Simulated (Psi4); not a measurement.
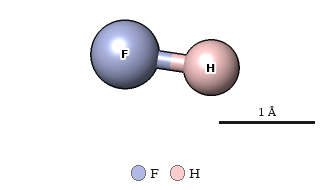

Fig. 1: The input geometry (ball-and-stick view, seen at an oblique angle). Bond lengths as drawn: F–H 0.92 Å.

# Run report: HF, single-point calculation

- system: HF, SMILES F
- method: wB97X-D/def2-TZVP, RKS (Psi4 1.11)

The geometry comes from this level: PBE0-D4/def2-TZVP.

## The input (job.in)
```
memory 1600 mb

molecule molecule1 {
  F     -0.390000     0.144600    -0.196400
  H      0.390000    -0.144600     0.196400
  symmetry c1
}

set reference rks
set puream true
set scf_type pk
set dft_radial_points 99
set dft_spherical_points 590
set d_convergence 0.0001
set e_convergence 0.0001

result, w = energy("wb97x-d/def2-TZVP", return_wfn=True)
```

Command:
```bash
psi4 -n 1 job.in job.out
```

## Log
```
Psi4 1.11 release

   => Loading Basis Set <=

    Name: DEF2-TZVP
    Role: ORBITAL
    Keyword: BASIS

   => WB97X-D: Empirical Dispersion <=

    Chai and Head-Gordon Dispersion Correction

        s6 =       1.000000

         ---------------------------------------------------------
                                   SCF
                              RKS Reference
                        1 Threads,   1525 MiB Core
         ---------------------------------------------------------

  ==> Geometry <==

    Molecular point group: c1
    Full point group: C_inf_v

    Geometry (in Angstrom), charge = 0, multiplicity = 1:

       Center              X                  Y                   Z               Mass
    ------------   -----------------  -----------------  -----------------  -----------------
         F            0.000000000000    -0.000000000000    -0.046343560919    18.998403162730
         H           -0.000000000000     0.000000000000     0.873617568695     1.007825032230

  Running in c1 symmetry.

  Rotational constants: A = ************  B =     20.81232  C =     20.81232 [cm^-1]
  Rotational constants: A = ************  B = 623937.69066  C = 623937.69066 [MHz]
  Nuclear repulsion =    5.176952311050555

  Charge       = 0
  Multiplicity = 1
  Electrons    = 10
  Nalpha       = 5
  Nbeta        = 5

  ==> Algorithm <==

  SCF Algorithm Type is PK.
  DIIS enabled.
  MOM disabled.
  Fractional occupation disabled.
  Guess Type is SAD.
  Energy threshold   = 1.00e-04
  Density threshold  = 1.00e-04
  Integral threshold = 1.00e-12

  ==> Primary Basis <==

  Basis Set: DEF2-TZVP
    Blend: DEF2-TZVP
    Number of shells: 15
    Number of basis functions: 37
    Number of Cartesian functions: 42
    Spherical Harmonics?: true
    Max angular momentum: 3

  ==> DFT Potential <==

   => LibXC <=

    Version 7.1.2

   => Composite Functional: WB97X-D <=

    wB97X-D Hyb-GGA Exchange-Correlation Functional

    Deriv               =              1
    GGA                 =           TRUE
    Meta                =          FALSE

    Exchange Hybrid     =           TRUE
    MP2 Hybrid          =          FALSE

   => Exchange-Correlation Functionals <=

    1.0000   wB97X-D range-separated functional

   => Exact (HF) Exchange <=

    0.7780            HF,LR [omega = 0.2000]
    0.2220               HF

   => LibXC Density Thresholds  <==

    XC_HYB_GGA_XC_WB97X_D:  1.00E-14

   => Molecular Quadrature <=

    Radial Scheme          =       TREUTLER
    Pruning Scheme         =           NONE
    Nuclear Scheme         =       TREUTLER

    Blocking Scheme        =         OCTREE
    BS radius alpha        =              1
    Pruning alpha          =              1
    Radial Points          =             99
    Spherical Points       =            590
    Total Points           =         114115
    Total Blocks           =            913
    Max Points             =            256
    Max Functions          =             37
    Weights Tolerance      =       1.00E-15

  ==> Integral Setup <==

  Using in-core PK algorithm.
   Calculation information:
      Number of atoms:                   2
      Number of AO shells:              15
      Number of primitives:             26
      Number of atomic orbitals:        42
      Number of basis functions:        37

      Integral cutoff                 1.00e-12
      Number of threads:                 1

  Performing in-core PK
  Using 742368 doubles for integral storage.
  We computed 7260 shell quartets total.
  Whereas there are 7260 unique shell quartets.

  Computing range-separated integrals for PK
  We computed 7260 wK shell quartets total.
  Whereas there are 7260 wK unique shell quartets.

  ==> DiskJK: Disk-Based J/K Matrices <==

    J tasked:                  Yes
    K tasked:                  Yes
    wK tasked:                 Yes
    Omega:               2.000E-01
    Memory [MiB]:             1028
    Schwarz Cutoff:          1E-12

  Cached 100.0% of DFT collocation blocks in 0.113 [GiB].

  Minimum eigenvalue in the overlap matrix is 1.5303293852E-02.
  Reciprocal condition number of the overlap matrix is 3.7144024699E-03.
    Using symmetric orthogonalization.

  ==> Pre-Iterations <==

  SCF Guess: Superposition of Atomic Densities via on-the-fly atomic UHF (no occupation information).

   -------------------------
    Irrep   Nso     Nmo
   -------------------------
     A         37      37
   -------------------------
    Total      37      37
   -------------------------

  ==> Iterations <==

                        Total Energy        Delta E     RMS |[F,P]|

   @RKS iter SAD:  -100.14202126316937   -1.00142e+02   0.00000e+00
   @RKS iter   1:  -100.40848526365259   -2.66464e-01   1.14351e-02 DIIS/ADIIS
   @RKS iter   2:  -100.40412565685413    4.35961e-03   1.30703e-02 DIIS/ADIIS
   @RKS iter   3:  -100.46293282553654   -5.88072e-02   3.52699e-04 DIIS/ADIIS
   @RKS iter   4:  -100.46298184930465   -4.90238e-05   1.00595e-04 DIIS/ADIIS
   @RKS iter   5:  -100.46298589608247   -4.04678e-06   9.90348e-06 DIIS
  Energy and wave function converged.

  ==> Post-Iterations <==

   Electrons on quadrature grid:
      Ntotal   =    9.9999999974 ; deviation = -2.609e-09

    Orbital Energies [Eh]
    ---------------------

    Doubly Occupied:

       1A    -24.795815     2A     -1.300294     3A     -0.637944
       4A     -0.501384     5A     -0.501384

    Virtual:

       6A      0.105204     7A      0.472038     8A      0.624217
       9A      0.624217    10A      0.631534    11A      0.798827
      12A      1.453998    13A      1.453998    14A      1.899409
      15A      2.049449    16A      2.049449    17A      2.360329
      18A      2.523684    19A      2.523684    20A      2.961127
      21A      3.264856    22A      3.264856    23A      3.594199
      24A      4.638394    25A      6.939701    26A      6.939701
      27A      6.976444    28A      6.976444    29A      7.116703
      30A      7.116703    31A      7.558821    32A      8.346271
      33A      8.346271    34A      8.519828    35A      8.519828
      36A      9.150984    37A     56.747790

    Final Occupation by Irrep:
              A
    DOCC [     5 ]
    NA   [     5 ]
    NB   [     5 ]

  @RKS Final Energy:  -100.46298589608247

   => Energetics <=

    Nuclear Repulsion Energy =              5.1769523110505551
    One-Electron Energy =                -150.5818211887426799
    Two-Electron Energy =                  52.5903209568171093
    DFT Exchange-Correlation Energy =      -7.6484373693442951
    Empirical Dispersion Energy =          -0.0000006058631474
    VV10 Nonlocal Energy =                  0.0000000000000000
    Total Energy =                       -100.4629858960824720

Computation Completed

Properties will be evaluated at   0.000000,   0.000000,   0.000000 [a0]

Properties computed using the SCF density matrix

 Multipole Moments:

 ------------------------------------------------------------------------------------
     Multipole            Electronic (a.u.)      Nuclear  (a.u.)        Total (a.u.)
 ------------------------------------------------------------------------------------

 L = 1.  Multiply by 2.5417464519 to convert [e a0] to [Debye]
 Dipole X            :         -0.0000000           -0.0000000           -0.0000000
 Dipole Y            :          0.0000000            0.0000000            0.0000000
 Dipole Z            :         -0.1008168            0.8627082            0.7618914
 Magnitude           :                                                    0.7618914

 ------------------------------------------------------------------------------------

	total time  =          2 seconds =       0.03 minutes

    Psi4 run time: 0:00:02.49
```

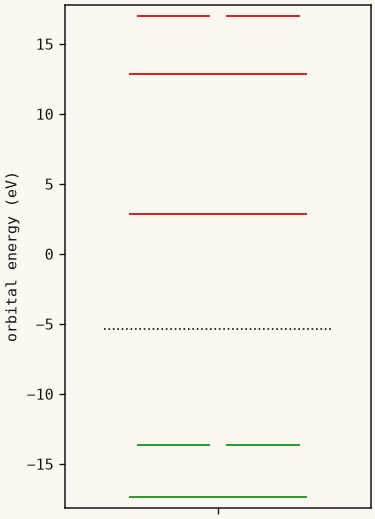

Fig. 2: Orbital energies near the frontier; the dotted line parts filled from empty levels, and levels within 0.02 eV of each other stand side by side. Highest filled −13.64 eV, lowest empty 2.86 eV, 16.50 eV apart.

## Results in brief

- outcome: converged
- total energy: −100.462986 hartree
- dispersion energy: −0.000001 hartree
- basis functions: 37
- HOMO: −13.64 eV
- LUMO: 2.86 eV
- dipole moment: 1.94 D
- hardware: 1 thread of Intel Xeon (Sapphire Rapids), 16 GiB of memory available, shared host
- wall time: 3.6 s
- peak memory: 0.33 GiB
